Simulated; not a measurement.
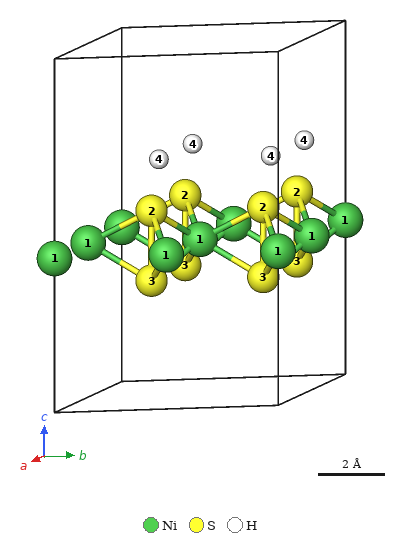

The starting structure (ball-and-stick view of the 2 × 2 repeat of the cell, with the vacuum cut short, seen slightly off an axis; atoms are numbered from 1 in the order of the input). An atom can appear more than once, as a periodic image.

## Geometry relaxation of NiHS$_{2}$ (part 1 of 2)

NiHS$_{2}$ (slab, 4 atoms in the cell), computed with DFT PBE+D3(BJ), scalar-relativistic, plane waves, PAW, spin-polarised.

The input holds or restrains some coordinates. Forces given for the steps count only the free coordinates. Figures and captions count atoms from 1; the log counts them from 0 in places.

## The input
```yaml
crystal:
  lattice:
    - [3.4866804101, 0.0, 0.0]
    - [-1.743340205, 3.01955381, 0.0]
    - [0.0, 0.0, 17.6468141632]
  atoms:
    - { symbol: Ni, position: [0.0, 0.0, 0.2874970538] }
    - { symbol: S, position: [0.3333333333, 0.6666666667, 0.3483242984] }
    - { symbol: S, position: [0.3333333333, 0.6666666667, 0.2266698092] }
    - { symbol: H, position: [0.6666666667, 0.8333333333, 0.4457923164], spin: 1.0 }
basis:
  ecutwfc: 420
kpoints:
  mp_grid: { grid: [9, 9, 1] }
hamiltonian:
  xc: pbe
  dispersion: d3bj
scf:
  occupations: { method: gaussian, width: 0.1 }
output:
  forces: true
  eigenvalues: true
  populations: true
magnetization:
  spin_polarized: true
relax:
  adjacent_minimum: "off"
  f_tol: 0.025
  max_steps: 30
  constraints: [{ sites: [0, 2] }, { sites: [3], fix: xy }]
efield:
  axis: 3
  dipole_correction: true
  ramp_width: 0.04
```

Hardware: 1 thread of AMD EPYC (Zen 3), 32 GiB of memory available, shared host.

Run as:
```bash
dft run input.yaml --threads 1 --pin off --max-ram 3072MiB --backend cpu --events-out ev --progress --plain --runs-dir out
```

## Output
```
Engine: dft, x86_64-unknown-linux-gnu
Pseudopotentials: kind: paw
Pseudopotential: Ni, paw, valence charge 18, recommended cutoff 420 eV (normal), Ni.paw
Pseudopotential: S, paw, valence charge 6, recommended cutoff 420 eV (normal), S.paw
Pseudopotential: H, paw, valence charge 1, recommended cutoff 420 eV (normal), H.paw
Functional definition: PBE
  parameter kappa = 0.804
  parameter beta = 0.06672455060314922
  exchange = pbe_x(kappa = kappa, mu = beta*pi^2/3)
  correlation = pbe_c(beta = beta)
Crystal: 4 atoms, lattice volume = 185.790 Å³
Basis set: ecut = 420 eV, 3605 PW (Γ), exchange–correlation on 48×48×240 points (8 copies of the dense FFT grid, shifted against one another)
Bands: 20, of which v1, the nominal top of the filled ones, is band 16 counted from 1 (15 counted from 0)
Symmetry: 2 space group operations
k-points: 25 of 81 (time reversal used)
Non-local potential: Ni, projectors of the file, l = 0: 3, l = 1: 2, l = 2: 3, l = 3: 1
Non-local potential: S, projectors of the file, l = 0: 2, l = 1: 2, l = 2: 2
Non-local potential: H, projectors of the file, l = 0: 2, l = 1: 1
PAW form: soft (Blöchl's): semilocal exchange-correlation on the pseudo side does not see the compensation charge
PAW one-centre angular grid: Ni, 590 points (default); XC on 64 Gauss nodes
PAW one-centre angular grid: S, 110 points (default); XC on 64 Gauss nodes
PAW one-centre angular grid: H, 110 points (default); XC on 64 Gauss nodes
Initial density: superposition of atomic densities (neutral atoms: chi_scale 0, normalization atom)
Starting moments: Σ|m| = 1 μB on 1 of 4 sites
Initial wavefunctions: pseudopotential atomic-orbital guess
Functional: x = pbe(κ = 0.804, μ = 0.2195149727645171), c = pbe(β = 0.06672455060314922)
SCF iter   1: F=—  HF=-7659.947425 eV  |F-HF|=—  |Δ(HF+E_count)|=         —  Δρ=3.99e-2 (↑3.99e-2 ↓3.97e-2)  dr2=1.16e1  dr2_m=1.81e-2  M=0.847 μB ∫|m|=0.938 μB  β_m=0.30  ethr=3.10e-3  p=0.000 e·Å  D=7.43e-6 V/Å  ΔV_dip=-0.00 eV  dr2_dipole=3.49e-2  V_vac-E_F(+/−)=6.28/6.28 eV  ⟨swp⟩=8.3  Hψ=6139  notcnv=0
efield: sawtooth ramp at fractional position 0.8162 (placed from the atoms, in the widest stretch of the axis that holds none; the zero of the levels goes with the place), width 0.0400; the density the first Hamiltonian is built on has a dipole p = 0.000 e·Å; the dipole correction subtracts the counter field D = 7.43e-6 V/Å, which shifts the + side's vacuum level by -0.00 eV against the − side's; the planar-averaged density in the ramp window peaks in size at 7.3e-6 e/Å³
preconditioner: auto → LDOS  [metal: Δε(μ)=0.061 eV  Ē_g=9.250 eV  σ=0.100 eV  W_gap=0.32  n_scr=10 (ndim 8)  ℏωp=13.1 eV  f_vac=0.629  D(μ)=1.25/eV (n_scr^D=6)]
spin=Collinear: LDOS preconditioning applied to the charge; magnetization (m = ρ↑ − ρ↓) channel mixes plain (no charge-response kernel on spin).
SCF iter   2: F=—  HF=-7659.032382 eV  |F-HF|=—  |Δ(HF+E_count)|=   9.15e-1  Δρ=2.64e-2 (↑2.64e-2 ↓2.42e-2)  dr2=4.75e0  dr2_m=1.39e-2  M=0.867 μB ∫|m|=0.943 μB  β_m=0.30  ethr=3.10e-3  p=0.003 e·Å  D=3.34e-3 V/Å  ΔV_dip=-0.06 eV  dr2_dipole=3.02e-3  V_vac-E_F(+/−)=5.50/5.56 eV  ⟨swp⟩=2.7  Hψ=1839  notcnv=0  defer=8  κ⁻¹=1.0e0(r=1)
SCF iter   3: F=—  HF=-7658.497231 eV  |F-HF|=—  |Δ(HF+E_count)|=   5.35e-1  Δρ=9.34e-3 (↑5.68e-3 ↓9.34e-3)  dr2=2.57e-1  dr2_m=3.25e-2  M=0.770 μB ∫|m|=0.855 μB  β_m=0.30  ethr=3.10e-3  p=-0.007 e·Å  D=-6.48e-3 V/Å  ΔV_dip=0.11 eV  dr2_dipole=2.96e-2  V_vac-E_F(+/−)=4.46/4.34 eV  ⟨swp⟩=3.8  Hψ=2083  notcnv=0  defer=8  κ⁻¹=1.9e-3(r=2)
SCF iter   4: F=—  HF=-7658.662776 eV  |F-HF|=—  |Δ(HF+E_count)|=   1.66e-1  Δρ=1.13e-2 (↑1.13e-2 ↓7.09e-3)  dr2=5.64e-1  dr2_m=1.71e-2  M=0.846 μB ∫|m|=0.921 μB  β_m=1.00  ethr=8.30e-4  p=-0.026 e·Å  D=-2.57e-2 V/Å  ΔV_dip=0.45 eV  dr2_dipole=8.09e-6  V_vac-E_F(+/−)=5.28/4.83 eV  ⟨swp⟩=3.4  Hψ=2253  notcnv=0  defer=4  κ⁻¹=8.6e-4(r=3)
SCF iter   5: F=—  HF=-7658.655610 eV  |F-HF|=—  |Δ(HF+E_count)|=   7.17e-3  Δρ=4.62e-3 (↑1.86e-3 ↓4.62e-3)  dr2=8.04e-2  dr2_m=6.44e-3  M=0.803 μB ∫|m|=0.892 μB  β_m=0.30  ethr=8.30e-4  p=-0.041 e·Å  D=-4.02e-2 V/Å  ΔV_dip=0.71 eV  dr2_dipole=3.30e-3  V_vac-E_F(+/−)=5.09/4.38 eV  ⟨swp⟩=3.1  Hψ=1579  notcnv=0  defer=4  κ⁻¹=1.7e-4(r=4)
SCF iter   6: F=—  HF=-7658.662360 eV  |F-HF|=—  |Δ(HF+E_count)|=   6.75e-3  Δρ=2.33e-3 (↑1.39e-3 ↓2.33e-3)  dr2=3.14e-3  dr2_m=5.28e-3  M=0.831 μB ∫|m|=0.916 μB  β_m=1.20  ethr=2.59e-4  p=-0.047 e·Å  D=-4.57e-2 V/Å  ΔV_dip=0.81 eV  dr2_dipole=1.22e-5  V_vac-E_F(+/−)=5.31/4.51 eV  ⟨swp⟩=2.1  Hψ=1585  notcnv=0  defer=4
Mixer restart at iter 6: flushing history
spin-set hold released at iteration 6 (site moments contracting): the magnetisation degrees of freedom join the quasi-Newton model from the next iteration; the mixer history was flushed
SCF iter   7: F=—  HF=-7658.665534 eV  |F-HF|=—  |Δ(HF+E_count)|=   3.17e-3  Δρ=1.12e-3 (↑6.31e-4 ↓1.12e-3)  dr2=7.96e-3  dr2_m=2.44e-4  M=0.821 μB ∫|m|=0.905 μB  β_m=0.40  ethr=1.01e-5  p=-0.047 e·Å  D=-4.56e-2 V/Å  ΔV_dip=0.81 eV  dr2_dipole=6.39e-4  V_vac-E_F(+/−)=5.33/4.52 eV  ⟨swp⟩=2.0  Hψ=1642  notcnv=0  defer=4
density mixer auto → msr1: a metal under ldos (density of states about μ 1.09 of a free-electron gas's, 10 screened modes)
SCF iter   8: F=—  HF=-7658.669260 eV  |F-HF|=—  |Δ(HF+E_count)|=   3.73e-3  Δρ=1.19e-3 (↑2.80e-4 ↓1.19e-3)  dr2=4.29e-3  dr2_m=6.75e-4  M=0.829 μB ∫|m|=0.913 μB  β_m=0.46  ethr=1.01e-5  p=-0.048 e·Å  D=-4.64e-2 V/Å  ΔV_dip=0.82 eV  dr2_dipole=3.69e-4  V_vac-E_F(+/−)=5.35/4.53 eV  ⟨swp⟩=1.4  Hψ=1016  notcnv=0  defer=4
SCF iter   9: F=—  HF=-7658.672314 eV  |F-HF|=—  |Δ(HF+E_count)|=   3.05e-3  Δρ=7.54e-4 (↑3.37e-4 ↓7.54e-4)  dr2=4.00e-4  dr2_m=4.88e-4  M=0.846 μB ∫|m|=0.929 μB  β_m=0.70  ethr=1.01e-5  p=-0.050 e·Å  D=-4.89e-2 V/Å  ΔV_dip=0.86 eV  dr2_dipole=1.28e-5  V_vac-E_F(+/−)=5.42/4.55 eV  ⟨swp⟩=2.3  Hψ=1654  notcnv=0  defer=4
SCF iter  10: F=—  HF=-7658.672589 eV  |F-HF|=—  |Δ(HF+E_count)|=   2.75e-4  Δρ=2.66e-4 (↑1.92e-4 ↓2.66e-4)  dr2=2.75e-4  dr2_m=3.12e-5  M=0.855 μB ∫|m|=0.938 μB  β_m=0.74  ethr=1.29e-6  p=-0.052 e·Å  D=-5.03e-2 V/Å  ΔV_dip=0.89 eV  dr2_dipole=2.75e-5  V_vac-E_F(+/−)=5.45/4.56 eV  ⟨swp⟩=2.1  Hψ=1569  notcnv=0  defer=4
SCF iter  11: F=—  HF=-7658.672693 eV  |F-HF|=—  |Δ(HF+E_count)|=   1.04e-4  Δρ=1.19e-4 (↑6.44e-5 ↓1.19e-4)  dr2=6.16e-5  dr2_m=1.21e-5  M=0.855 μB ∫|m|=0.938 μB  β_m=0.87  ethr=8.86e-7  p=-0.051 e·Å  D=-5.00e-2 V/Å  ΔV_dip=0.88 eV  dr2_dipole=1.28e-5  V_vac-E_F(+/−)=5.44/4.56 eV  ⟨swp⟩=2.1  Hψ=1251  notcnv=0  defer=4
SCF iter  12: F=—  HF=-7658.672728 eV  |F-HF|=—  |Δ(HF+E_count)|=   3.50e-5  Δρ=7.87e-5 (↑7.87e-5 ↓6.52e-5)  dr2=2.99e-5  dr2_m=1.94e-6  M=0.855 μB ∫|m|=0.939 μB  β_m=0.86  ethr=1.99e-7  p=-0.051 e·Å  D=-4.96e-2 V/Å  ΔV_dip=0.87 eV  dr2_dipole=3.43e-6  V_vac-E_F(+/−)=5.43/4.56 eV  ⟨swp⟩=2.1  Hψ=1434  notcnv=0  defer=4
SCF iter  13: F=-7658.672729 eV  HF=-7658.672729 eV  |F-HF|=1.35e-7  |Δ(HF+E_count)|=   1.26e-6  Δρ=1.14e-5 (↑1.14e-5 ↓1.08e-5)  dr2=1.00e-6  dr2_m=1.19e-7  M=0.856 μB ∫|m|=0.940 μB  ethr=5.04e-8  p=-0.051 e·Å  D=-4.93e-2 V/Å  ΔV_dip=0.87 eV  dr2_dipole=6.66e-8  V_vac-E_F(+/−)=5.43/4.56 eV  ⟨swp⟩=8.6  Hψ=4943  notcnv=0
SCF 1 converged in 13 iterations: F = -7658.672729 eV  dr2 = 1.00e-6
  greatest PAW one-centre occupation: 1.001 electrons in one spin orbital (limit 2), on the Ni atom at site 0 (counted from 0), in its partial waves of l = 1
relax step   1: F+E_penalty+E_count = -7658.67272902 eV  Δ(F+E_penalty+E_count) = +0.000e0 eV  max|allowed force component| = 1.748e0 eV/Å  Δτ_max = 0.0000 Å  (13 SCF iters, dr2 threshold 1.56e-5 eV, accepted)
Initial density: handed on by an earlier stage of this run
Starting moments: Σ|m| = 1 μB on 1 of 4 sites; this step starts from the density that it was given
Initial wavefunctions: those handed on with the density
iter 1 solved again at ethr=4.68e-4 eV; its pass at ethr=3.10e-3 eV (dr2=1.45e-1 eV) is discarded
SCF iter   1: F=—  HF=-7658.874441 eV  |F-HF|=—  |Δ(HF+E_count)|=         —  Δρ=5.21e-3 (↑5.21e-3 ↓4.37e-3)  dr2=1.35e-1  dr2_m=2.57e-2  M=0.767 μB ∫|m|=0.854 μB  β_m=1.20  ethr=4.68e-4  p=-0.051 e·Å  D=-4.93e-2 V/Å  ΔV_dip=0.87 eV  dr2_dipole=4.39e-2  V_vac-E_F(+/−)=5.44/4.57 eV  ⟨swp⟩=1.2  Hψ=4401  notcnv=0  defer=5
efield: sawtooth ramp at fractional position 0.8162 (handed on by an earlier solve), width 0.0400; the density the first Hamiltonian is built on has a dipole p = -0.051 e·Å; the dipole correction subtracts the counter field D = -4.93e-2 V/Å, which shifts the + side's vacuum level by +0.87 eV against the − side's; the planar-averaged density in the ramp window peaks in size at 2.0e-5 e/Å³
preconditioner: auto → LDOS  [metal: Δε(μ)=0.049 eV  Ē_g=8.486 eV  σ=0.100 eV  W_gap=0.27  n_scr=10 (ndim 8)  ℏωp=13.1 eV  f_vac=0.645  D(μ)=2.76/eV (n_scr^D=8)]
spin=Collinear: LDOS preconditioning applied to the charge; magnetization (m = ρ↑ − ρ↓) channel mixes plain (no charge-response kernel on spin).
SCF iter   2: F=—  HF=-7658.935105 eV  |F-HF|=—  |Δ(HF+E_count)|=   6.07e-2  Δρ=3.07e-3 (↑3.07e-3 ↓2.92e-3)  dr2=6.03e-2  dr2_m=5.24e-3  M=0.641 μB ∫|m|=0.722 μB  β_m=0.37  ethr=4.35e-4  p=-0.043 e·Å  D=-4.21e-2 V/Å  ΔV_dip=0.74 eV  dr2_dipole=1.80e-2  V_vac-E_F(+/−)=5.41/4.66 eV  ⟨swp⟩=2.0  Hψ=1639  notcnv=0  defer=5
density mixer auto → msr1: a metal under ldos (density of states about μ 1.24 of a free-electron gas's, 10 screened modes)
SCF iter   3: F=—  HF=-7658.937091 eV  |F-HF|=—  |Δ(HF+E_count)|=   1.99e-3  Δρ=2.70e-3 (↑2.70e-3 ↓2.27e-3)  dr2=2.28e-2  dr2_m=6.76e-3  M=0.552 μB ∫|m|=0.623 μB  β_m=0.69  ethr=1.95e-4  p=-0.034 e·Å  D=-3.33e-2 V/Å  ΔV_dip=0.59 eV  dr2_dipole=6.07e-3  V_vac-E_F(+/−)=5.35/4.76 eV  ⟨swp⟩=2.0  Hψ=1492  notcnv=0  defer=5
SCF iter   4: F=—  HF=-7658.946209 eV  |F-HF|=—  |Δ(HF+E_count)|=   9.12e-3  Δρ=1.17e-3 (↑1.17e-3 ↓9.09e-4)  dr2=3.11e-3  dr2_m=1.22e-3  M=0.464 μB ∫|m|=0.515 μB  β_m=0.84  ethr=7.34e-5  p=-0.020 e·Å  D=-1.98e-2 V/Å  ΔV_dip=0.35 eV  dr2_dipole=6.29e-5  V_vac-E_F(+/−)=5.25/4.90 eV  ⟨swp⟩=2.1  Hψ=1540  notcnv=0  defer=5
SCF iter   5: F=—  HF=-7658.947636 eV  |F-HF|=—  |Δ(HF+E_count)|=   1.43e-3  Δρ=7.74e-4 (↑7.74e-4 ↓6.39e-4)  dr2=2.17e-3  dr2_m=5.49e-4  M=0.424 μB ∫|m|=0.466 μB  β_m=0.92  ethr=1.00e-5  p=-0.016 e·Å  D=-1.57e-2 V/Å  ΔV_dip=0.28 eV  dr2_dipole=2.02e-4  V_vac-E_F(+/−)=5.23/4.95 eV  ⟨swp⟩=2.0  Hψ=1513  notcnv=0  defer=5
SCF iter   6: F=—  HF=-7658.948571 eV  |F-HF|=—  |Δ(HF+E_count)|=   9.35e-4  Δρ=5.90e-4 (↑4.79e-4 ↓5.90e-4)  dr2=1.86e-3  dr2_m=2.85e-4  M=0.387 μB ∫|m|=0.424 μB  β_m=0.94  ethr=7.01e-6  p=-0.016 e·Å  D=-1.55e-2 V/Å  ΔV_dip=0.27 eV  dr2_dipole=2.18e-4  V_vac-E_F(+/−)=5.24/4.97 eV  ⟨swp⟩=2.1  Hψ=1523  notcnv=0  defer=5
SCF iter   7: F=—  HF=-7658.948955 eV  |F-HF|=—  |Δ(HF+E_count)|=   3.84e-4  Δρ=4.22e-4 (↑4.22e-4 ↓4.21e-4)  dr2=1.06e-3  dr2_m=8.24e-5  M=0.353 μB ∫|m|=0.385 μB  β_m=0.80  ethr=5.98e-6  p=-0.017 e·Å  D=-1.62e-2 V/Å  ΔV_dip=0.29 eV  dr2_dipole=1.60e-4  V_vac-E_F(+/−)=5.27/4.99 eV  ⟨swp⟩=2.0  Hψ=1573  notcnv=0  defer=5
SCF iter   8: F=—  HF=-7658.949030 eV  |F-HF|=—  |Δ(HF+E_count)|=   7.52e-5  Δρ=2.30e-4 (↑1.08e-4 ↓2.30e-4)  dr2=1.21e-4  dr2_m=3.17e-5  M=0.331 μB ∫|m|=0.360 μB  β_m=0.79  ethr=3.41e-6  p=-0.018 e·Å  D=-1.73e-2 V/Å  ΔV_dip=0.30 eV  dr2_dipole=1.81e-5  V_vac-E_F(+/−)=5.29/4.99 eV  ⟨swp⟩=2.1  Hψ=1482  notcnv=0  defer=5
SCF iter   9: F=—  HF=-7658.949131 eV  |F-HF|=—  |Δ(HF+E_count)|=   1.01e-4  Δρ=1.04e-4 (↑8.28e-5 ↓1.04e-4)  dr2=1.47e-5  dr2_m=1.21e-5  M=0.312 μB ∫|m|=0.339 μB  β_m=0.89  ethr=3.91e-7  p=-0.018 e·Å  D=-1.79e-2 V/Å  ΔV_dip=0.32 eV  dr2_dipole=1.70e-6  V_vac-E_F(+/−)=5.31/4.99 eV  ⟨swp⟩=2.0  Hψ=1572  notcnv=0  defer=5
SCF iter  10: F=—  HF=-7658.949214 eV  |F-HF|=—  |Δ(HF+E_count)|=   8.26e-5  Δρ=1.04e-4 (↑5.46e-5 ↓1.04e-4)  dr2=1.80e-5  dr2_m=5.97e-6  M=0.295 μB ∫|m|=0.320 μB  β_m=0.88  ethr=4.73e-8  p=-0.018 e·Å  D=-1.80e-2 V/Å  ΔV_dip=0.32 eV  dr2_dipole=2.29e-7  V_vac-E_F(+/−)=5.31/5.00 eV  ⟨swp⟩=9.3  Hψ=4851  notcnv=0
iter 11 did not close the SCF: its close was put off for a magnetic moment that had not settled (scf_convergence_deferred on its scf_iter line)
SCF iter  11: F=-7658.949231 eV  HF=-7658.949251 eV  |F-HF|=1.94e-5  |Δ(HF+E_count)|=   3.69e-5  Δρ=9.24e-5 (↑4.80e-5 ↓9.24e-5)  dr2=2.33e-5  dr2_m=2.22e-6  M=0.278 μB ∫|m|=0.301 μB  β_m=0.85  ethr=4.73e-8  p=-0.019 e·Å  D=-1.82e-2 V/Å  ΔV_dip=0.32 eV  dr2_dipole=1.28e-7  V_vac-E_F(+/−)=5.32/5.00 eV  ⟨swp⟩=7.3  Hψ=4483  notcnv=0
iter 12 did not close the SCF: its close was put off for a magnetic moment that had not settled (scf_convergence_deferred on its scf_iter line)
SCF iter  12: F=-7658.949236 eV  HF=-7658.949262 eV  |F-HF|=2.59e-5  |Δ(HF+E_count)|=   1.11e-5  Δρ=7.90e-5 (↑5.39e-5 ↓7.90e-5)  dr2=2.98e-5  dr2_m=3.87e-7  M=0.259 μB ∫|m|=0.280 μB  β_m=0.74  ethr=4.73e-8  p=-0.019 e·Å  D=-1.83e-2 V/Å  ΔV_dip=0.32 eV  dr2_dipole=3.37e-10  V_vac-E_F(+/−)=5.33/5.00 eV  ⟨swp⟩=4.0  Hψ=4601  notcnv=0
iter 13 did not close the SCF: its close was put off for a magnetic moment that had not settled (scf_convergence_deferred on its scf_iter line)
SCF iter  13: F=-7658.949256 eV  HF=-7658.949259 eV  |F-HF|=3.16e-6  |Δ(HF+E_count)|=   2.80e-6  Δρ=3.90e-5 (↑2.93e-5 ↓3.90e-5)  dr2=5.96e-6  dr2_m=2.12e-7  M=0.255 μB ∫|m|=0.276 μB  β_m=0.70  ethr=4.73e-8  p=-0.019 e·Å  D=-1.83e-2 V/Å  ΔV_dip=0.32 eV  dr2_dipole=3.69e-8  V_vac-E_F(+/−)=5.33/5.00 eV  ⟨swp⟩=2.8  Hψ=3632  notcnv=0
SCF iter  14: F=-7658.949262 eV  HF=-7658.949262 eV  |F-HF|=2.89e-7  |Δ(HF+E_count)|=   2.95e-6  Δρ=1.13e-5 (↑9.33e-6 ↓1.13e-5)  dr2=6.52e-7  dr2_m=1.43e-8  M=0.261 μB ∫|m|=0.282 μB  ethr=1.92e-8  p=-0.019 e·Å  D=-1.83e-2 V/Å  ΔV_dip=0.32 eV  dr2_dipole=1.05e-8  V_vac-E_F(+/−)=5.33/5.00 eV  ⟨swp⟩=3.7  Hψ=3793  notcnv=0
SCF 2 converged in 14 iterations: F = -7658.949262 eV  dr2 = 6.52e-7
relax step   2: F+E_penalty+E_count = -7658.94926225 eV  Δ(F+E_penalty+E_count) = -2.765e-1 eV  max|allowed force component| = 2.664e0 eV/Å  Δτ_max = 0.1950 Å  (14 SCF iters, dr2 threshold 1.00e-4 eV, accepted)
[... from here on the SCF iterations and repeated set-up lines of each step are left out, up to the last step ...]
SCF 3 converged in 12 iterations: F = -7659.601845 eV  dr2 = 1.93e-7
relax step   3: F+E_penalty+E_count = -7659.60184497 eV  Δ(F+E_penalty+E_count) = -6.526e-1 eV  max|allowed force component| = 1.914e0 eV/Å  Δτ_max = 0.1951 Å  (12 SCF iters, dr2 threshold 1.00e-4 eV, accepted)
SCF 4 converged in 8 iterations: F = -7659.722662 eV  dr2 = 1.32e-6
relax step   4: F+E_penalty+E_count = -7659.72266226 eV  Δ(F+E_penalty+E_count) = -1.208e-1 eV  max|allowed force component| = 2.286e0 eV/Å  Δτ_max = 0.1952 Å  (8 SCF iters, dr2 threshold 1.00e-4 eV, accepted)
SCF 5 converged in 28 iterations: F = -7659.911250 eV  dr2 = 1.74e-6
relax step   5: F+E_penalty+E_count = -7659.91125042 eV  Δ(F+E_penalty+E_count) = -1.886e-1 eV  max|allowed force component| = 3.601e-1 eV/Å  Δτ_max = 0.1946 Å  (28 SCF iters, dr2 threshold 1.00e-4 eV, accepted)
SCF 6 converged in 13 iterations: F = -7659.987628 eV  dr2 = 2.05e-8
relax step   6: F+E_penalty+E_count = -7659.98762794 eV  Δ(F+E_penalty+E_count) = -7.638e-2 eV  max|allowed force component| = 4.157e-1 eV/Å  Δτ_max = 0.1959 Å  (13 SCF iters, accepted)
SCF 7 converged in 12 iterations: F = -7659.993381 eV  dr2 = 4.73e-9
```

Timing: the PBE+D3(BJ) relaxation behind this (4 atoms in its input) took 3.8 min on one thread of AMD EPYC 7R43 (Zen 3). The machine was shared, and the program was a development build.
